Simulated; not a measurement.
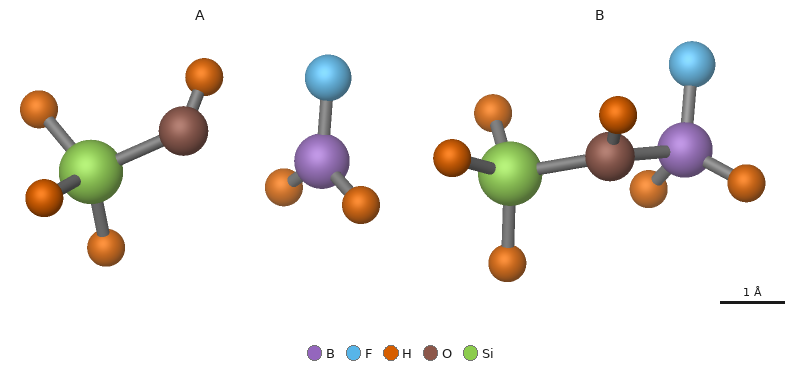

Two geometries of BSiH$_{6}$OF, drawn at one scale. One is the start of a relaxation, the other its converged end. The picture is a ball-and-stick view, seen at a tilt.

Computed with an electronic-structure code, RKS PBE0/def2-SVP. (no spin polarisation; force threshold 0.03 eV/Å; at most 50 steps)

**Which of the two is the end point?**

Structure B is the relaxed one. The run was meant to prepare an end point of a later path (reaction) calculation, from a guessed geometry; whether the relaxed structure still is that end point isn't judged here. The energy falls by 36.6 kJ/mol in 22 geometry steps. The largest force component goes from 0.76 to 0.018 eV/Å. An H atom moves most after the best rigid fit: 1.20 Å. Largest moves by element: H 1.20 Å, F 0.66 Å, B 0.62 Å, O 0.58 Å, Si 0.37 Å. Near-neighbour distances that change, for instance: B–O 2.601 → 1.676 Å, B–Si 3.750 → 2.840 Å, O–Si 1.673 → 1.728 Å, B–F 1.328 → 1.373 Å. New bonds form: B–O (2.60 → 1.68 Å). Bond angles that change, for instance: H–B–H 124.6° → 117.3°, H–Si–H 109.3° → 113.3°, O–Si–H 107.5° → 104.3°. Among other motions, groups turn about O–Si by about 100°. The run took 35 s on 2 threads of Intel(R) Xeon(R) Platinum 8488C (Sapphire Rapids), with other jobs on the host, peak memory 0.19 GiB.
